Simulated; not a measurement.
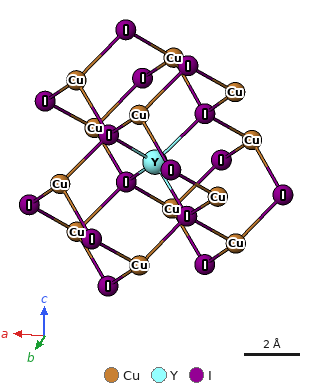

This is the input geometry for a relaxation of a defect cell of composition Cu$_{30}$Y$_{2}$I$_{32}$. A ball-and-stick model of the atoms within 5.0 Å of the atom that moves most (axes of the cell of the calculation (origin shifted)), seen from a free direction.

All numbers below come from DFT, PBEsol, PAW, plane waves.

Settings: plane-wave cutoff 420 eV; k-point mesh 1 × 1 × 1; mesh shifted by (0.25, 0.25, 0.25); no spin polarisation; atoms relaxed in a fixed cell; force threshold 0.03 eV/Å; at most 80 steps.

```
CELL_PARAMETERS angstrom
11.88167 0.00000 0.00000
0.00000 11.88167 0.00000
0.00000 0.00000 11.88167
ATOMIC_POSITIONS crystal
Cu 0.00096 0.00161 0.99744
Cu 0.00287 0.99791 0.50068
Cu 0.99895 0.50034 0.00133
Cu 0.00299 0.49889 0.49715
Cu 0.49984 0.99972 0.99848
Cu 0.49961 0.99848 0.49893
Cu 0.50014 0.50154 0.99912
Cu 0.25204 0.24918 0.49817
Cu 0.25023 0.75112 0.99798
Cu 0.25194 0.74864 0.49939
Cu 0.75167 0.24948 0.00048
Cu 0.74871 0.24977 0.49796
Cu 0.75155 0.74817 0.00076
Cu 0.74919 0.75009 0.50172
Cu 0.25221 0.00265 0.25320
Cu 0.25167 0.00005 0.74890
Cu 0.24888 0.49938 0.25083
Cu 0.25074 0.50015 0.75158
Cu 0.75160 0.99945 0.25113
Cu 0.75155 0.00063 0.74888
Cu 0.75129 0.49792 0.24825
Cu 0.75165 0.50169 0.75032
Cu 0.00370 0.24692 0.24992
Cu 0.00025 0.24721 0.75101
Cu 0.00087 0.75073 0.24921
Cu 0.99990 0.74866 0.75060
Cu 0.50452 0.24857 0.25092
Cu 0.49913 0.24985 0.75073
Cu 0.49922 0.74891 0.25228
Cu 0.49913 0.75232 0.75129
Y 0.50430 0.49814 0.49852
Y 0.24881 0.25151 0.99826
I 0.12534 0.12487 0.12364
I 0.12394 0.12481 0.62517
I 0.12489 0.62449 0.12503
I 0.12410 0.62759 0.62641
I 0.62676 0.12195 0.12246
I 0.62396 0.12582 0.62600
I 0.62520 0.62510 0.12681
I 0.62401 0.62183 0.62560
I 0.37343 0.37626 0.12458
I 0.37232 0.37971 0.62469
I 0.37705 0.87484 0.12412
I 0.37257 0.87653 0.62618
I 0.87760 0.37468 0.12486
I 0.87730 0.37587 0.62379
I 0.87486 0.87648 0.12627
I 0.87358 0.87299 0.62736
I 0.37478 0.12672 0.37593
I 0.37380 0.12670 0.87650
I 0.37729 0.62062 0.37645
I 0.37350 0.62189 0.87469
I 0.87611 0.12091 0.37600
I 0.87490 0.12274 0.87429
I 0.87373 0.62387 0.37479
I 0.87682 0.62619 0.87639
I 0.12653 0.37723 0.37533
I 0.12483 0.37680 0.87651
I 0.12336 0.87810 0.37829
I 0.12433 0.87701 0.87463
I 0.62177 0.37375 0.37637
I 0.62363 0.37150 0.87859
I 0.62325 0.87355 0.37622
I 0.62622 0.87689 0.87560
```

What does the optimiser find from here?

Answer. The atom that moves furthest is Y31 (2.03 Å along [1 1 −1]). By element the largest moves are Y 2.03 Å, Cu 1.34 Å, I 0.75 Å. The cell stays as it was. Some distances before and after: Y31–I42 2.586 → 4.327 Å, Y31–I63 4.899 → 3.230 Å, Y31–I39 4.883 → 3.244 Å, Y31–I55 4.864 → 3.230 Å. New bonds form, among them: Y31–I39 (4.88 → 3.24 Å), Y31–I55 (4.86 → 3.23 Å), Y31–I63 (4.90 → 3.23 Å). Bonds break, among them: Cu17–I51 (2.58 → 3.68 Å), Cu27–I61 (2.52 → 3.68 Å), Y31–I42 (2.59 → 4.33 Å). Among the angles between lasting bonds that change: Cu21–I61–Y31 109.4° → 62.3°, Cu14–I40–Y31 108.9° → 62.6°, Cu12–I61–Y31 110.0° → 123.7°. The energy falls by 10.238 eV per cell of the calculation in 28 geometry steps. The largest force component goes from 2.9 to 0.021 eV/Å.

Step by step:

```csv
step,"E − E(0), meV/atom","largest force component, eV/Å"
0,0.00,2.8542
1,-56.89,0.9873
2,-73.78,0.2260
3,-77.42,0.3545
4,-80.26,0.3844
5,-82.92,0.2869
6,-85.44,0.1796
7,-88.61,0.2485
8,-92.15,0.5256
9,-96.34,0.5941
10,-100.64,0.5024
11,-105.20,0.2846
12,-109.42,0.3745
13,-114.06,0.2753
14,-118.46,0.3030
15,-122.20,0.4699
16,-125.48,0.5755
17,-129.27,0.3572
18,-132.93,0.3267
19,-137.57,0.2716
20,-142.00,0.3083
21,-146.34,0.2224
22,-149.66,0.3913
23,-152.74,0.3718
24,-156.69,0.3517
25,-158.94,0.0863
26,-159.82,0.1361
27,-159.97,0.0205
28,-159.97,0.0205
```

The end point in the same view:

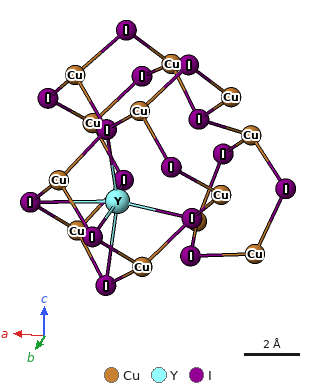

The run behind this (64 atoms in its input, 3 SCF iterations) took 34 s on one NVIDIA GB200 GPU, with 8 threads of Arm Neoverse V2. Launch command: `dft run in.yaml --threads 8 --pin off --max-ram 118750MiB --runs-dir r --events-out ev --progress --plain --backend cuda --devices 0, --max-vram 170GiB`. The host was shared, and the program was a development build.
